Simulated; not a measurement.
# S on Ta(110): change of the work function

Aim: the work function of Ta(110) at several coverages of S (hollow site), and the dipole that each adsorbate carries.

Program: an electronic-structure code. Level of theory: plane-wave DFT, PBE, built-in PAW (set soft_1); PAW set soft_1. Results are calculated unless marked as measured.

## 1. The structure

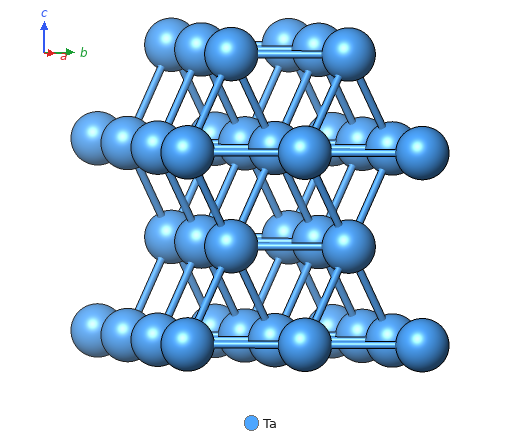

The cell as given, from the side, with the c axis up (tantalum blue). 3×2×1 cells are drawn. Some periodic images of atoms are drawn too.

The cell holds 4 atoms: 4 Ta. Cell: a = 2.867 Å, b = 2.867 Å, c = 25.022 Å, α = 90.0°, β = 90.0°, γ = 70.5°. Vacuum lies along c.

Coordinates:

```cif
data_structure
_symmetry_space_group_name_H-M 'P 1'
_symmetry_Int_Tables_number 1
_cell_length_a 2.8665
_cell_length_b 2.8665
_cell_length_c 25.0216
_cell_angle_alpha 90.000
_cell_angle_beta 90.000
_cell_angle_gamma 70.529
_cell_volume 193.85
loop_
_atom_site_label
_atom_site_type_symbol
_atom_site_fract_x
_atom_site_fract_y
_atom_site_fract_z
_atom_site_occupancy
Ta1 Ta 0.00000 0.00000 0.35969 1
Ta2 Ta 0.50000 0.50000 0.45323 1
Ta3 Ta 0.00000 0.00000 0.54677 1
Ta4 Ta 0.50000 0.50000 0.64031 1
```

## 2. The clean slab

The bare slab comes first, as the zero from which every change is counted. The two lowest layers are held at bulk places and the upper ones relax. The dipole correction removes the false field that a one-sided slab makes across the periodic vacuum, so each face gets a flat vacuum level of its own.

The input, input.yaml:

```yaml
crystal:
  lattice:
    - [2.3405234457, -1.655, 0.0]
    - [2.3405234457, 1.655, 0.0]
    - [0.0, 0.0, 25.0215703372]
  atoms:
    - { symbol: Ta, position: [0.0, 0.0, 0.3596896549] }
    - { symbol: Ta, position: [0.5, 0.5, 0.453229885] }
    - { symbol: Ta, position: [0.0, 0.0, 0.546770115] }
    - { symbol: Ta, position: [0.5, 0.5, 0.6403103451] }
kpoints:
  mp_grid: { grid: [12, 12, 1] }
hamiltonian:
  xc: pbe
  pseudopotentials: { kind: paw, paw: { folder: soft_1 } }
scf:
  occupations: { method: fermi_dirac, width: 0.1 }
  convergence: { dr2_threshold: 1.0e-08 }
efield:
  axis: 3
  dipole_correction: true
  ramp_position: 0.97
  ramp_width: 0.06
relax:
  f_tol: 0.02
  max_steps: 60
  constraints: [{ sites: [0, 1] }]
output:
  write_potential: true
  write_density: true
  volumetric_format: npy
```

On the command line:

```sh
> dft run input.yaml --threads 4 --pin off --max-ram 16384MiB --backend cpu --events-out ev --progress --plain --runs-dir out
```

Numbers of over 12 decimals in the logs are rounded to 6 here.

Log:

```text
Engine: dft, aarch64-unknown-linux-gnu
Pseudopotentials: kind: paw
Pseudopotential: Ta, paw, valence charge 13, recommended cutoff 420 eV (normal), soft_1/Ta.paw
Functional definition: PBE
  parameter kappa = 0.804
  parameter beta = 0.066725
  exchange = pbe_x(kappa = kappa, mu = beta*pi^2/3)
  correlation = pbe_c(beta = beta)
Crystal: 4 atoms, lattice volume = 193.845 Å³
Basis set: ecut = 420 eV, 3793 PW (Γ), exchange–correlation on 40×40×360 points (8 copies of the dense FFT grid, shifted against one another)
Bands: 32, of which v1, the nominal top of the filled ones, is band 26 counted from 1 (25 counted from 0)
Symmetry: 4 space group operations
k-points: 43 of 144
Non-local potential: Ta, projectors of the file, l = 0: 3, l = 1: 2, l = 2: 2, l = 3: 1
PAW form: soft (Blöchl's): semilocal exchange-correlation on the pseudo side does not see the compensation charge
PAW one-centre angular grid: Ta, 590 points (default); XC on 64 Gauss nodes
Initial density: superposition of atomic densities (neutral atoms: chi_scale 0, normalization atom)
Initial wavefunctions: pseudopotential atomic-orbital guess
Functional: x = pbe(κ = 0.804, μ = 0.219515), c = pbe(β = 0.066725)
SCF iter   1: F=—  HF=-39733.470330 eV  |F-HF|=—  |Δ(HF+E_count)|=         —  Δρ=4.04e-2  dr2=4.25e1  ethr=3.10e-3  p=-0.000 e·Å  D=-2.47e-14 V/Å  ΔV_dip=0.00 eV  dr2_dipole=2.55e-8  V_vac-E_F(+/−)=7.31/7.31 eV  ⟨swp⟩=8.7  Hψ=7035  notcnv=0
efield: sawtooth ramp at fractional position 0.9700 (set: `efield.ramp_position`, or a place that a band, a saddle search or an elastic batch's reference lends), width 0.0600; the density the first Hamiltonian is built on has a dipole p = -0.000 e·Å; the dipole correction subtracts the counter field D = -2.47e-14 V/Å, which shifts the + side's vacuum level by +0.00 eV against the − side's; the planar-averaged density in the ramp window peaks in size at 1.7e-6 e/Å³
preconditioner: auto → LDOS  [metal: Δε(μ)=0.015 eV  Ē_g=4.411 eV  σ=0.100 eV  W_gap=0.04  n_scr=16 (ndim 8)  ℏωp=11.9 eV  f_vac=0.540  D(μ)=4.27/eV (n_scr^D=14)  β→1.0]
SCF iter   2: F=—  HF=-39731.260800 eV  |F-HF|=—  |Δ(HF+E_count)|=    2.21e0  Δρ=2.48e-2  dr2=1.60e1  ethr=3.10e-3  p=0.000 e·Å  D=5.47e-5 V/Å  ΔV_dip=-0.00 eV  dr2_dipole=9.12e-9  V_vac-E_F(+/−)=4.15/4.15 eV  ⟨swp⟩=4.2  Hψ=3462  notcnv=0
SCF iter   3: F=—  HF=-39730.712904 eV  |F-HF|=—  |Δ(HF+E_count)|=   5.48e-1  Δρ=5.30e-3  dr2=5.33e-1  ethr=3.10e-3  p=0.000 e·Å  D=9.94e-6 V/Å  ΔV_dip=-0.00 eV  dr2_dipole=1.18e-8  V_vac-E_F(+/−)=5.26/5.26 eV  ⟨swp⟩=3.6  Hψ=3093  notcnv=0
SCF iter   4: F=—  HF=-39730.697614 eV  |F-HF|=—  |Δ(HF+E_count)|=   1.53e-2  Δρ=1.52e-3  dr2=1.87e-2  ethr=1.02e-3  p=0.000 e·Å  D=8.49e-6 V/Å  ΔV_dip=-0.00 eV  dr2_dipole=2.67e-8  V_vac-E_F(+/−)=4.91/4.91 eV  ⟨swp⟩=2.0  Hψ=1761  notcnv=0
SCF iter   5: F=—  HF=-39730.696114 eV  |F-HF|=—  |Δ(HF+E_count)|=   1.50e-3  Δρ=7.07e-4  dr2=8.61e-3  ethr=3.59e-5  p=0.000 e·Å  D=3.11e-6 V/Å  ΔV_dip=-0.00 eV  dr2_dipole=1.91e-10  V_vac-E_F(+/−)=4.84/4.84 eV  ⟨swp⟩=2.0  Hψ=1816  notcnv=0
SCF iter   6: F=—  HF=-39730.695980 eV  |F-HF|=—  |Δ(HF+E_count)|=   1.34e-4  Δρ=1.77e-4  dr2=2.11e-4  ethr=1.66e-5  p=0.000 e·Å  D=1.86e-6 V/Å  ΔV_dip=-0.00 eV  dr2_dipole=4.67e-11  V_vac-E_F(+/−)=4.83/4.83 eV  ⟨swp⟩=1.2  Hψ=1399  notcnv=0
SCF iter   7: F=—  HF=-39730.695970 eV  |F-HF|=—  |Δ(HF+E_count)|=   9.73e-6  Δρ=5.51e-5  dr2=9.36e-6  ethr=4.07e-7  p=0.000 e·Å  D=6.56e-7 V/Å  ΔV_dip=-0.00 eV  dr2_dipole=2.61e-11  V_vac-E_F(+/−)=4.82/4.82 eV  ⟨swp⟩=2.1  Hψ=2297  notcnv=0
SCF iter   8: F=—  HF=-39730.695852 eV  |F-HF|=—  |Δ(HF+E_count)|=   1.18e-4  Δρ=1.79e-5  dr2=2.30e-6  ethr=1.80e-8  p=0.000 e·Å  D=2.35e-7 V/Å  ΔV_dip=-0.00 eV  dr2_dipole=3.54e-12  V_vac-E_F(+/−)=4.81/4.81 eV  ⟨swp⟩=2.8  Hψ=2527  notcnv=0
SCF iter   9: F=—  HF=-39730.695853 eV  |F-HF|=—  |Δ(HF+E_count)|=   5.12e-7  Δρ=4.46e-6  dr2=1.15e-7  ethr=4.42e-9  p=0.000 e·Å  D=7.51e-8 V/Å  ΔV_dip=-0.00 eV  dr2_dipole=3.88e-14  V_vac-E_F(+/−)=4.81/4.81 eV  ⟨swp⟩=2.0  Hψ=1617  notcnv=0
SCF iter  10: F=-39730.695853 eV  HF=-39730.695853 eV  |F-HF|=7.18e-9  |Δ(HF+E_count)|=   6.04e-8  Δρ=1.01e-6  dr2=3.47e-9  ethr=1.92e-11  p=0.000 e·Å  D=2.41e-8 V/Å  ΔV_dip=-0.00 eV  dr2_dipole=3.23e-16  V_vac-E_F(+/−)=4.81/4.81 eV  ⟨swp⟩=11.0  Hψ=10636  notcnv=0
SCF 1 converged in 10 iterations: F = -39730.695853 eV  dr2 = 3.47e-9
  greatest PAW one-centre occupation: 0.999 electrons in one spin orbital (limit 2), on the Ta atom at site 2 (counted from 0), in its partial waves of l = 0
relax step   1: F+E_penalty+E_count = -39730.69585294 eV  Δ(F+E_penalty+E_count) = +0.000e0 eV  max|allowed force component| = 4.146e-1 eV/Å  Δτ_max = 0.0000 Å  (10 SCF iters, accepted)
Initial density: handed on by an earlier stage of this run
Initial wavefunctions: those handed on with the density
iter 1 solved again at ethr=2.34e-3 eV; its pass at ethr=3.10e-3 eV (dr2=1.22e0 eV) is discarded
SCF iter   1: F=—  HF=-39730.772528 eV  |F-HF|=—  |Δ(HF+E_count)|=         —  Δρ=1.01e-2  dr2=1.13e0  ethr=2.34e-3  p=-0.000 e·Å  D=-3.23e-7 V/Å  ΔV_dip=0.00 eV  dr2_dipole=4.05e-3  V_vac-E_F(+/−)=4.85/4.85 eV  ⟨swp⟩=1.2  Hψ=5142  notcnv=0
efield: sawtooth ramp at fractional position 0.9700 (set: `efield.ramp_position`, or a place that a band, a saddle search or an elastic batch's reference lends), width 0.0600; the density the first Hamiltonian is built on has a dipole p = -0.000 e·Å; the dipole correction subtracts the counter field D = -3.23e-7 V/Å, which shifts the + side's vacuum level by +0.00 eV against the − side's; the planar-averaged density in the ramp window peaks in size at 3.8e-6 e/Å³
preconditioner: auto → LDOS  [metal: Δε(μ)=0.001 eV  Ē_g=3.959 eV  σ=0.100 eV  W_gap=0.00  n_scr=16 (ndim 8)  ℏωp=11.9 eV  f_vac=0.554  D(μ)=5.52/eV (n_scr^D=18)  β→1.0]
SCF iter   2: F=—  HF=-39730.697448 eV  |F-HF|=—  |Δ(HF+E_count)|=   7.51e-2  Δρ=5.43e-3  dr2=2.67e-1  ethr=2.18e-3  p=0.012 e·Å  D=1.11e-2 V/Å  ΔV_dip=-0.28 eV  dr2_dipole=1.22e-2  V_vac-E_F(+/−)=4.53/4.81 eV  ⟨swp⟩=2.6  Hψ=2099  notcnv=0
SCF iter   3: F=—  HF=-39730.678284 eV  |F-HF|=—  |Δ(HF+E_count)|=   1.92e-2  Δρ=1.88e-3  dr2=3.06e-2  ethr=5.14e-4  p=0.006 e·Å  D=5.74e-3 V/Å  ΔV_dip=-0.14 eV  dr2_dipole=1.47e-3  V_vac-E_F(+/−)=4.68/4.83 eV  ⟨swp⟩=2.6  Hψ=2556  notcnv=0
SCF iter   4: F=—  HF=-39730.673999 eV  |F-HF|=—  |Δ(HF+E_count)|=   4.28e-3  Δρ=4.55e-4  dr2=8.07e-4  ethr=5.89e-5  p=0.007 e·Å  D=6.16e-3 V/Å  ΔV_dip=-0.15 eV  dr2_dipole=3.01e-5  V_vac-E_F(+/−)=4.67/4.82 eV  ⟨swp⟩=3.0  Hψ=2415  notcnv=0
SCF iter   5: F=—  HF=-39730.674170 eV  |F-HF|=—  |Δ(HF+E_count)|=   1.71e-4  Δρ=1.61e-4  dr2=1.21e-4  ethr=1.55e-6  p=0.006 e·Å  D=5.93e-3 V/Å  ΔV_dip=-0.15 eV  dr2_dipole=1.06e-5  V_vac-E_F(+/−)=4.67/4.82 eV  ⟨swp⟩=2.4  Hψ=2084  notcnv=0
SCF iter   6: F=—  HF=-39730.674206 eV  |F-HF|=—  |Δ(HF+E_count)|=   3.54e-5  Δρ=4.91e-5  dr2=2.17e-5  ethr=2.32e-7  p=0.006 e·Å  D=5.57e-3 V/Å  ΔV_dip=-0.14 eV  dr2_dipole=5.07e-6  V_vac-E_F(+/−)=4.68/4.82 eV  ⟨swp⟩=2.3  Hψ=1986  notcnv=0
SCF iter   7: F=—  HF=-39730.674216 eV  |F-HF|=—  |Δ(HF+E_count)|=   9.80e-6  Δρ=1.59e-5  dr2=1.43e-6  ethr=4.17e-8  p=0.006 e·Å  D=5.45e-3 V/Å  ΔV_dip=-0.14 eV  dr2_dipole=1.35e-10  V_vac-E_F(+/−)=4.69/4.82 eV  ⟨swp⟩=2.1  Hψ=1792  notcnv=0
SCF iter   8: F=—  HF=-39730.674082 eV  |F-HF|=—  |Δ(HF+E_count)|=   1.33e-4  Δρ=4.56e-6  dr2=5.43e-8  ethr=2.75e-9  p=0.006 e·Å  D=5.36e-3 V/Å  ΔV_dip=-0.13 eV  dr2_dipole=6.68e-10  V_vac-E_F(+/−)=4.69/4.82 eV  ⟨swp⟩=2.3  Hψ=2050  notcnv=0
SCF iter   9: F=—  HF=-39730.674082 eV  |F-HF|=—  |Δ(HF+E_count)|=   5.99e-8  Δρ=1.50e-6  dr2=1.23e-8  ethr=1.92e-11  p=0.006 e·Å  D=5.34e-3 V/Å  ΔV_dip=-0.13 eV  dr2_dipole=3.17e-9  V_vac-E_F(+/−)=4.69/4.82 eV  ⟨swp⟩=11.0  Hψ=10837  notcnv=0
SCF iter  10: F=-39730.674082 eV  HF=-39730.674082 eV  |F-HF|=1.80e-9  |Δ(HF+E_count)|=   1.61e-8  Δρ=4.31e-7  dr2=4.32e-10  ethr=1.92e-11  p=0.006 e·Å  D=5.34e-3 V/Å  ΔV_dip=-0.13 eV  dr2_dipole=5.77e-11  V_vac-E_F(+/−)=4.69/4.82 eV  ⟨swp⟩=9.8  Hψ=9415  notcnv=0
SCF 2 converged in 10 iterations: F = -39730.674082 eV  dr2 = 4.32e-10
relax step   2: F+E_penalty+E_count = -39730.67408250 eV  Δ(F+E_penalty+E_count) = +2.177e-2 eV  max|allowed force component| = 7.813e-1 eV/Å  Δτ_max = 0.1926 Å  (10 SCF iters, rejected (line search))
iter 1 solved again at ethr=8.28e-4 eV; its pass at ethr=3.10e-3 eV (dr2=4.31e-1 eV) is discarded
SCF iter   1: F=—  HF=-39730.748368 eV  |F-HF|=—  |Δ(HF+E_count)|=         —  Δρ=5.73e-3  dr2=4.22e-1  ethr=8.28e-4  p=0.006 e·Å  D=5.34e-3 V/Å  ΔV_dip=-0.13 eV  dr2_dipole=3.78e-3  V_vac-E_F(+/−)=4.67/4.80 eV  ⟨swp⟩=1.4  Hψ=4852  notcnv=0
efield: sawtooth ramp at fractional position 0.9700 (set: `efield.ramp_position`, or a place that a band, a saddle search or an elastic batch's reference lends), width 0.0600; the density the first Hamiltonian is built on has a dipole p = 0.006 e·Å; the dipole correction subtracts the counter field D = 5.34e-3 V/Å, which shifts the + side's vacuum level by -0.13 eV against the − side's; the planar-averaged density in the ramp window peaks in size at 2.1e-6 e/Å³
preconditioner: auto → LDOS  [metal: Δε(μ)=0.011 eV  Ē_g=3.847 eV  σ=0.100 eV  W_gap=0.03  n_scr=16 (ndim 8)  ℏωp=11.9 eV  f_vac=0.547  D(μ)=5.97/eV (n_scr^D=30)  β→1.0]
SCF iter   2: F=—  HF=-39730.721417 eV  |F-HF|=—  |Δ(HF+E_count)|=   2.70e-2  Δρ=2.91e-3  dr2=4.86e-2  ethr=8.11e-4  p=-0.002 e·Å  D=-1.55e-3 V/Å  ΔV_dip=0.04 eV  dr2_dipole=1.21e-3  V_vac-E_F(+/−)=4.86/4.82 eV  ⟨swp⟩=2.2  Hψ=2044  notcnv=0
SCF iter   3: F=—  HF=-39730.717041 eV  |F-HF|=—  |Δ(HF+E_count)|=   4.38e-3  Δρ=1.15e-3  dr2=1.39e-2  ethr=9.36e-5  p=0.002 e·Å  D=2.13e-3 V/Å  ΔV_dip=-0.05 eV  dr2_dipole=1.43e-3  V_vac-E_F(+/−)=4.76/4.82 eV  ⟨swp⟩=2.8  Hψ=2660  notcnv=0
SCF iter   4: F=—  HF=-39730.715477 eV  |F-HF|=—  |Δ(HF+E_count)|=   1.56e-3  Δρ=3.33e-4  dr2=1.38e-3  ethr=2.67e-5  p=0.002 e·Å  D=1.81e-3 V/Å  ΔV_dip=-0.05 eV  dr2_dipole=2.54e-4  V_vac-E_F(+/−)=4.77/4.82 eV  ⟨swp⟩=2.1  Hψ=1808  notcnv=0
SCF iter   5: F=—  HF=-39730.715420 eV  |F-HF|=—  |Δ(HF+E_count)|=   5.71e-5  Δρ=1.04e-4  dr2=8.02e-5  ethr=2.65e-6  p=0.002 e·Å  D=1.72e-3 V/Å  ΔV_dip=-0.04 eV  dr2_dipole=6.72e-6  V_vac-E_F(+/−)=4.77/4.81 eV  ⟨swp⟩=1.9  Hψ=1542  notcnv=0
SCF iter   6: F=—  HF=-39730.715425 eV  |F-HF|=—  |Δ(HF+E_count)|=   5.42e-6  Δρ=2.73e-5  dr2=2.20e-6  ethr=1.54e-7  p=0.002 e·Å  D=1.84e-3 V/Å  ΔV_dip=-0.05 eV  dr2_dipole=4.83e-8  V_vac-E_F(+/−)=4.77/4.81 eV  ⟨swp⟩=2.7  Hψ=2437  notcnv=0
SCF iter   7: F=—  HF=-39730.715296 eV  |F-HF|=—  |Δ(HF+E_count)|=   1.29e-4  Δρ=1.03e-5  dr2=3.62e-7  ethr=4.24e-9  p=0.002 e·Å  D=1.92e-3 V/Å  ΔV_dip=-0.05 eV  dr2_dipole=3.91e-8  V_vac-E_F(+/−)=4.77/4.81 eV  ⟨swp⟩=2.3  Hψ=2145  notcnv=0
SCF iter   8: F=—  HF=-39730.715296 eV  |F-HF|=—  |Δ(HF+E_count)|=   2.68e-7  Δρ=2.59e-6  dr2=4.59e-8  ethr=6.96e-10  p=0.002 e·Å  D=1.99e-3 V/Å  ΔV_dip=-0.05 eV  dr2_dipole=6.19e-9  V_vac-E_F(+/−)=4.76/4.81 eV  ⟨swp⟩=2.2  Hψ=2001  notcnv=0
SCF iter   9: F=-39730.715296 eV  HF=-39730.715296 eV  |F-HF|=7.06e-9  |Δ(HF+E_count)|=   1.74e-8  Δρ=9.59e-7  dr2=3.07e-9  ethr=1.92e-11  p=0.002 e·Å  D=2.01e-3 V/Å  ΔV_dip=-0.05 eV  dr2_dipole=2.10e-10  V_vac-E_F(+/−)=4.76/4.81 eV  ⟨swp⟩=10.5  Hψ=10415  notcnv=0
SCF 3 converged in 9 iterations: F = -39730.715296 eV  dr2 = 3.07e-9
relax step   3: F+E_penalty+E_count = -39730.71529607 eV  Δ(F+E_penalty+E_count) = -1.944e-2 eV  max|allowed force component| = 1.790e-2 eV/Å  Δτ_max = 0.0885 Å  (9 SCF iters, accepted)
NSCF: frozen V_eff on 43 k-points
the band table was solved once a step of the walk had ended and its energy, with any forces and stress, was formed, with the checks that follow a solve (7060 applications of the Hamiltonian). They found nothing against the state; the energy, forces and stress were not computed again (output.eigenvalues in the input reference)
SCF converged after 9 iterations
Free energy (F): -39730.715296 eV
Harris-Foulkes:  -39730.715296 eV  (|F-HF|=7.06e-9)
Internal energy: -39730.526412 eV  (E = F + TS)
E sigma→0 (E₀):  -39730.620854 eV
Entropy (-TS):   -0.188885 eV (-47.221 meV/atom)
Fermi energy:    4.054814 eV
Dipole field:    D = 0.002025 V/Å  (p = 0.002170 e·Å, saw-weighted, corrected)
Work function:   Φ+ = 4.7643 eV   Φ− = 4.8149 eV
Levels:          The Fermi level and band energies are counted from a zero that moves with the ramp; work functions are not
--- Per-component energies (eV) ---
  E_band       = -1178.291845
  E_kinetic    = 1568.526627
  E_local      = -55626.631560  (includes V_loc(G=0)·N_el)
  E_nonlocal   = -44.056760
  E_hartree    = 27132.529786
  E_xc         = -1281.267391
  E_vxc        = -929.553859  (∫ρ·V_xc dr)
  E_paw        = -33218.086578  (= ΣΔE_a)
  E_vpaw       = -411.640965  (= ΣTr[D̂ρ^β])
  E_aug_tail   = 0.000372  (compensation charges beyond the density's cutoff)
  E_efield     = 0.000002  (sawtooth field / dipole correction)
  E_vefield    = 0.002264  (∫n·V_field dr)
  E_ewald      = 21738.459090
  E_smearing   = -0.188885  (= −TS)
  E_closure    = -0.000000  (closes the sum)
  Σ components = -39730.715296   (vs F -39730.715296, Δ=0.00e0)
--- Forces (eV/Å), atoms counted from 1 ---
  atom   1  Ta     0.00000000     0.00000000     0.43130047
  atom   2  Ta     0.00000000     0.00000000    -0.43293159
  atom   3  Ta     0.00000000     0.00000000    -0.01625941
  atom   4  Ta     0.00000000     0.00000000     0.01790071
  max |Σ_I F_I| component: 1.02e-5 eV/Å
--- Band table (eV; the first three rows and the last of 43) ---
  k-point 0: bands = [... 22 lower, 3.5326, 3.7517, 3.8570, 4.4224, 4.4709, 4.6115, 5.0700, 5.2961, ... 2 higher]
  k-point 1: bands = [... 22 lower, 3.4492, 3.7332, 3.8559, 4.2092, 4.4033, 4.6834, 5.0005, 5.1567, ... 2 higher]
  k-point 2: bands = [... 22 lower, 3.2782, 3.5714, 3.7652, 3.8503, 4.0793, 4.3608, 5.1752, 5.4147, ... 2 higher]
  k-point 42: bands = [... 22 lower, 2.8527, 3.3065, 4.1827, 5.6253, 5.9299, 6.4243, 6.4753, 6.5199, ... 2 higher]
--- Relaxed structure (3 steps of the walk, 2 accepted, 0 SCFs on fresh bases) ---
  F+E_penalty+E_count = -39730.71529607 eV   max|allowed force component| = 1.790e-2 eV/Å
  atoms:
    - { symbol: Ta, position: [0.0, 0.0, 0.3596896549] }
    - { symbol: Ta, position: [0.5, 0.5, 0.453230] }
    - { symbol: Ta, position: [0.0, 0.0, 0.546878] }
    - { symbol: Ta, position: [0.5, 0.5, 0.636773] }
```

Elapsed: 20 s, on 4 threads of Arm Neoverse V1, shared host; peak memory 0.57 GiB.

Relaxation path:

```
step  energy less that of the first step (eV)  largest force component (eV/Å)
   1                                   0.0000                          0.4146
   2                                   0.0218                          0.7813
   3                                  -0.0194                          0.0179
```

Relaxation step 2 was tried and not accepted.

Forces are held to the 4 operations that the run works with; a distortion that breaks them can't arise in this run.

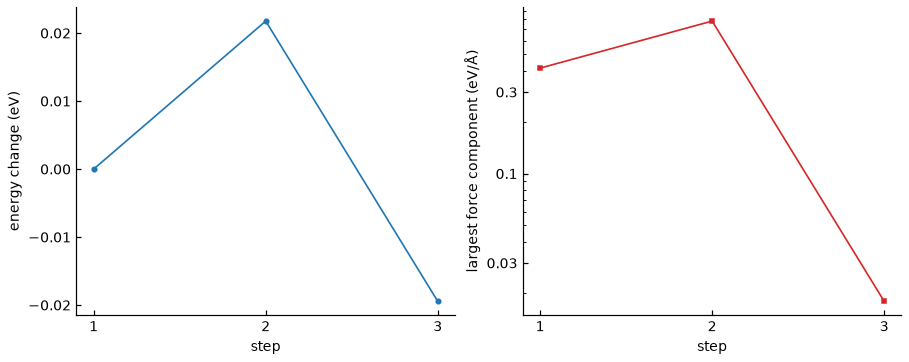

Energy and largest force along the relaxation.

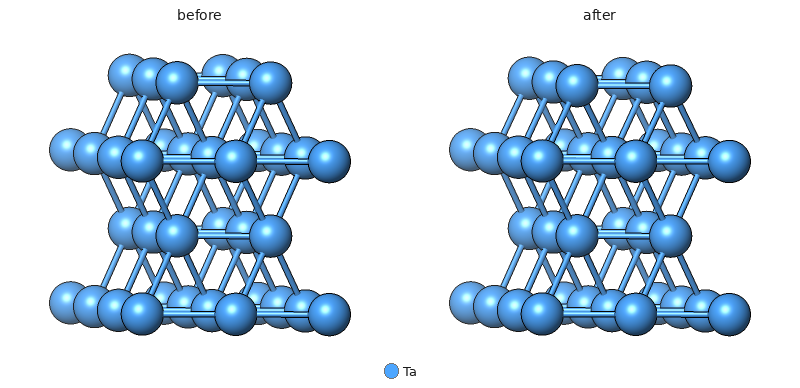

The structure before and after the relaxation, drawn at the same scale.

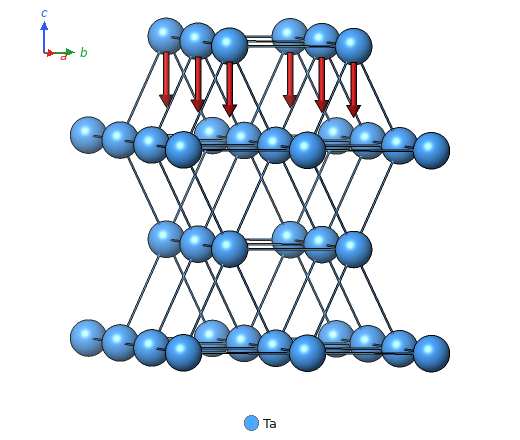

Displacements in the relaxation, exaggerated; the longest in the cell stands for 0.09 Å. 3×2×1 cells are drawn. Some periodic images of atoms are drawn too.

The atoms that moved most (Å):

```
atom     dx     dy      dz  length
 Ta4  0.000  0.000  -0.089   0.089
```

The relaxed structure:

```cif
data_structure
_symmetry_space_group_name_H-M 'P 1'
_symmetry_Int_Tables_number 1
_cell_length_a 2.8665
_cell_length_b 2.8665
_cell_length_c 25.0216
_cell_angle_alpha 90.000
_cell_angle_beta 90.000
_cell_angle_gamma 70.529
_cell_volume 193.85
loop_
_atom_site_label
_atom_site_type_symbol
_atom_site_fract_x
_atom_site_fract_y
_atom_site_fract_z
_atom_site_occupancy
Ta1 Ta 0.00000 0.00000 0.35969 1
Ta2 Ta 0.50000 0.50000 0.45323 1
Ta3 Ta 0.00000 0.00000 0.54688 1
Ta4 Ta 0.50000 0.50000 0.63677 1
```

Numbers from this step:

- energy at zero smearing: -39730.6209 eV
- work function, upper face: 4.764 eV
- work function, lower face: 4.815 eV
- dipole along the normal: 0.002170 e·Å
- step between the vacuum levels: -0.05068 eV

(Part 1 of 4 ends here.)

[Logs are printed without paths, hosts, clocks, repeated set-up lines and the standing remarks that a program may print on its own settings, such as how far it seeks lower states.]

[Hosts, paths, dates, database ids (printed as entryN), source tags and the programs' standing remarks are cut or masked in the printed files.]

[Maps of the electrostatic potential energy from the program leave out the sawtooth potential of an applied field or a dipole correction, so their vacuum need not be flat; planar profiles and work functions include it.]
